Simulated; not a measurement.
```xyz
4
charge 0, multiplicity 2
Ga    2.2055   -0.2669    1.0161
Se   -0.1488   -0.2880   -0.4580
H    -1.3795   -0.4974    0.3358
H    -0.6343    1.0453   -0.8766
```

Describe the molecule in this file.

It has 4 atoms: 1 gallium, 2 hydrogen and 1 selenium (GaH2Se). It is an open-shell species. Coordination: 1 Se trigonal pyramidal.

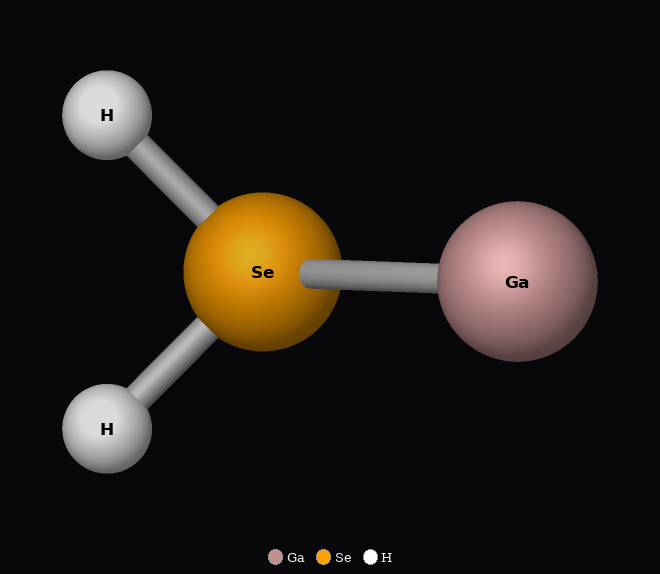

(Drawn from a calculation with the program.)

Time and hardware: the CCSD(T)/def2-TZVPP run behind this (4 atoms in its input) took 31 s of wall time on 2 threads of Arm Neoverse V1. The host was shared, so the time is rough. The program was a development build.
